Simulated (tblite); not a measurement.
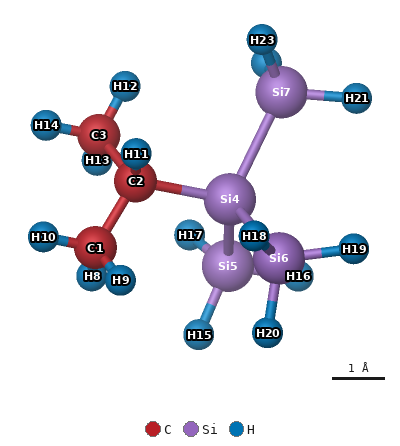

**Figure 1.** The input geometry (ball-and-stick view, seen at a tilt; atoms are numbered from 1 in the order of the input).

# C3H16Si4: frequency calculation

- system: C3H16Si4, SMILES CC(C)[Si]([SiH3])([SiH3])[SiH3]
- method: GFN2-xTB harmonic vibrations, gas phase (tblite 0.8.0)

It belongs to a series of runs on one base structure; here: constitutional isomer.

Input file
```
{"job": {"kind": "ir", "xc": "GFN2-xTB", "basis": "xTB"}, "charge": 0, "multiplicity": 1}
C      1.721267    -1.439094    -0.254139
C      1.135329    -0.078530    -0.614135
C      2.018274     1.034297    -0.061350
Si    -0.698915     0.083725    -0.001291
Si    -0.723124    -0.273892     2.315997
Si    -1.905043    -1.556272    -1.162408
Si    -1.396105     2.251384    -0.551394
H      1.774103    -1.557633     0.827273
H      1.111410    -2.245753    -0.658153
H      2.730200    -1.544660    -0.653430
H      1.139515     0.005820    -1.707863
H      1.647952     2.012383    -0.364461
H      2.043602     0.999021     1.026917
H      3.041350     0.932811    -0.424540
H     -0.348143    -1.633361     2.718546
H     -2.073673    -0.051633     2.839581
H      0.160399     0.616798     3.076172
H     -1.442798    -1.779621    -2.535831
H     -3.318019    -1.184900    -1.260683
H     -1.873571    -2.870581    -0.513393
H     -2.858744     2.326829    -0.573128
H     -0.950273     3.266605     0.407709
H     -0.939745     2.713243    -1.865916
```

The first line tells a small driver script what to run in tblite; the rest is the geometry in Å.

Launched with:
```bash
OMP_NUM_THREADS=1 python <driver script> task.json out
```

What the program printed
```
mode    cm-1     km/mol
  1      -7.9      0.02
  2      43.9      0.03
  3      57.8      0.07
  4      68.1      0.03
  5      81.3      0.41
  6      85.8      0.89
  7     111.9      4.99
  8     115.3      5.53
  9     117.0      6.47
 10     228.6      0.10
 11     241.2      1.46
 12     257.8     11.81
 13     288.3      4.90
 14     343.5     11.09
 15     382.8     10.49
 16     385.3     13.44
 17     391.9      5.07
 18     396.4      1.37
 19     399.0      0.38
 20     406.1     12.58
 21     439.6     43.68
 22     493.5      8.65
 23     494.5      6.84
 24     630.9     16.81
 25     756.4    997.92
 26     758.3   1029.28
 27     806.7    105.78
 28     811.6      1.33
 29     822.1     16.72
 30     824.8    183.55
 31     825.7    157.56
 32     826.8    136.45
 33     838.3    365.94
 34     943.2     11.15
 35     946.3      1.69
 36     992.3      0.46
 37    1032.4      7.67
 38    1132.9      0.67
 39    1175.6      0.26
 40    1266.7      5.48
 41    1313.8      0.09
 42    1414.5      4.34
 43    1426.8      3.01
 44    1500.1      1.58
 45    1510.2      1.58
 46    1511.0      1.13
 47    1517.2      5.41
 48    2206.9     56.40
 49    2215.6     61.54
 50    2217.3     47.19
 51    2220.6    401.03
 52    2223.8    156.84
 53    2224.2    485.25
 54    2229.8    330.50
 55    2232.0    139.72
 56    2243.6    761.72
 57    2898.2     41.53
 58    2994.2      3.09
 59    2998.4    109.76
 60    3009.8     11.90
 61    3015.9     60.04
 62    3018.7     21.63
 63    3019.9     22.66
```

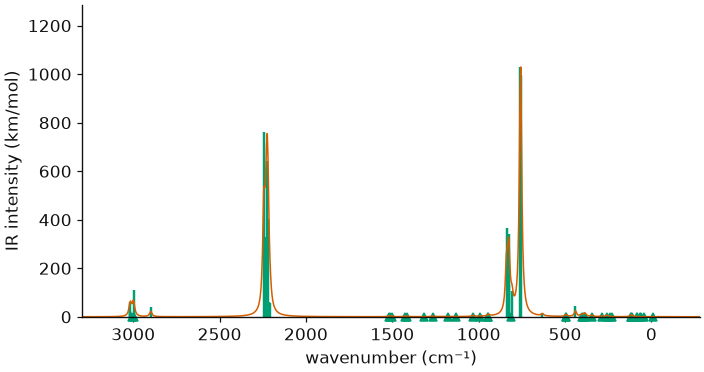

**Figure 2.** Harmonic infrared spectrum, unscaled: sticks (degenerate modes added up, dark ones marked on the axis) with a Lorentzian envelope of 16 cm⁻¹ full width, scaled to the tallest stick. 63 modes from 8i to 3020 cm⁻¹, none imaginary beyond the noise of the force constants (under 8i cm⁻¹). The strongest line is at 758 cm⁻¹ (1029 km/mol).

Key numbers

- outcome: converged
- total energy: −583.8877 eV
- zero-point energy: 103.4770 kcal/mol
- hardware: 1 CPU thread, shared host
- wall time: 1.2 s
- peak memory: 0.18 GiB

Hardware: one thread of Arm Neoverse V2. The machine was shared with other jobs.
